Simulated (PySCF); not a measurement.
C4H11OPSi

Input

```
{"job": {"kind": "uv", "xc": "PBE0", "basis": "def2-SVPD", "nstates": 8, "ntriplets": 3}, "charge": 0, "multiplicity": 1}
O     -2.892908     1.194104     0.074461
P     -1.556775     0.806905    -0.385138
C     -1.203916    -0.996629    -0.480973
C     -0.155479    -1.216488     0.609144
C      0.766033     0.006332     0.629985
Si     1.898964     0.101548    -0.900522
C     -0.156817     1.217159     0.719717
H     -1.229355     1.330223    -1.637032
H     -0.819024    -1.274387    -1.462298
H     -2.123412    -1.552726    -0.292711
H      0.405217    -2.138570     0.445468
H     -0.660763    -1.298917     1.576679
H      1.397226    -0.040921     1.524885
H      1.147957     0.330179    -2.135285
H      2.816969     1.221422    -0.688583
H      2.618169    -1.169151    -0.997659
H      0.327512     2.157211     0.453794
H     -0.588355     1.329025     1.721083
```

Command:

```sh
OMP_NUM_THREADS=1 python probes_run.py task.json out
```

Geometry: GFN2-xTB.

Level of theory: PySCF, PBE0/def2-SVPD, SCF density, gas phase.

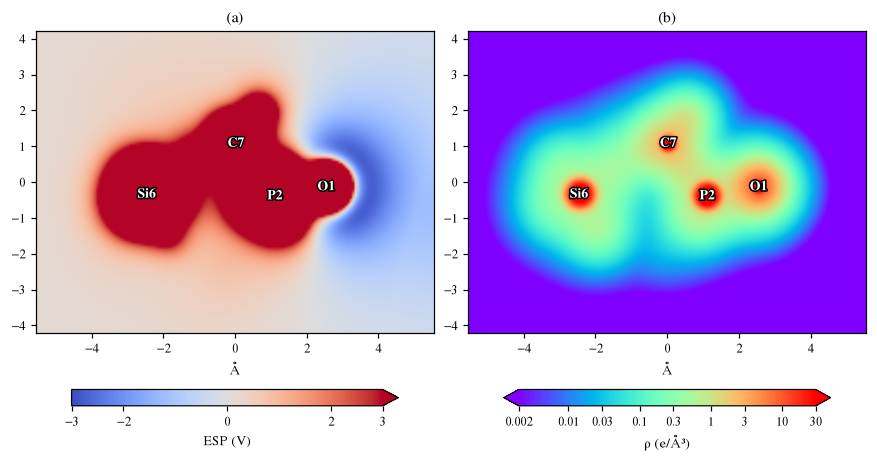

Figure 1. (a) molecular electrostatic potential; (b) electron density on the plane of atoms O1, P2 and C7.

Q: Interpret the plot.

A: The section cuts through O, P, Si and C sites. P–O (1.47 Å): ρ is about 1.9 e/Å³ halfway. C–P (1.83 Å): the density is about 1.2 e/Å³ at the midpoint. In this plane, outside the dense part of the molecule, the potential is most negative (−2.8 V) near O1.

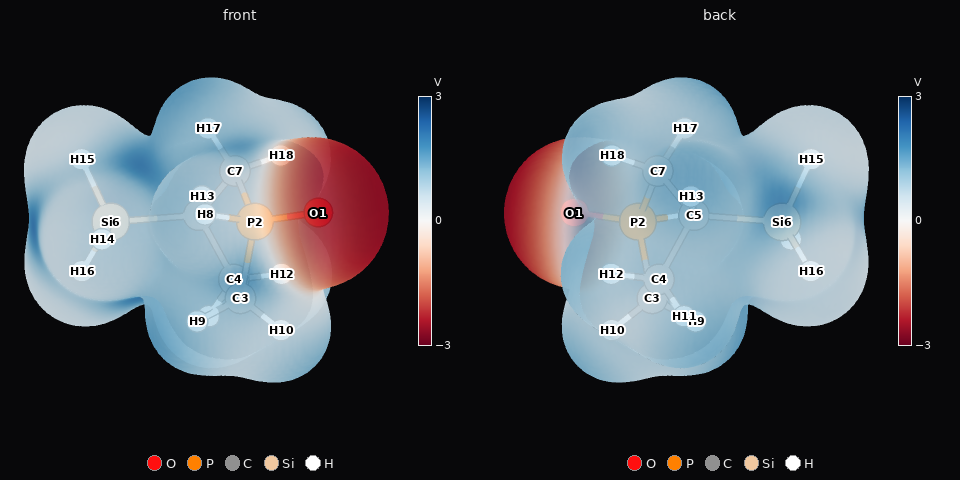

Figure 2. The electrostatic potential painted on the density surface at 0.004 e/bohr³, seen from the front and from behind; the colour scale runs from red (negative) to blue (positive).

Q: Where is the surface potential most negative and most positive?

A: The most negative region (about −2.6 V) lies over O1, the most positive (about +2.0 V) over Si6. O1 is a likely acceptor of a hydrogen bond.

Q: How polar is the molecule by this calculation?

A: Its dipole moment is 4.30 D.

Run time: the TDDFT PBE0/def2-SVPD run behind this (18 atoms in its input) took 2.3 min of wall time on one thread (processor not recorded).
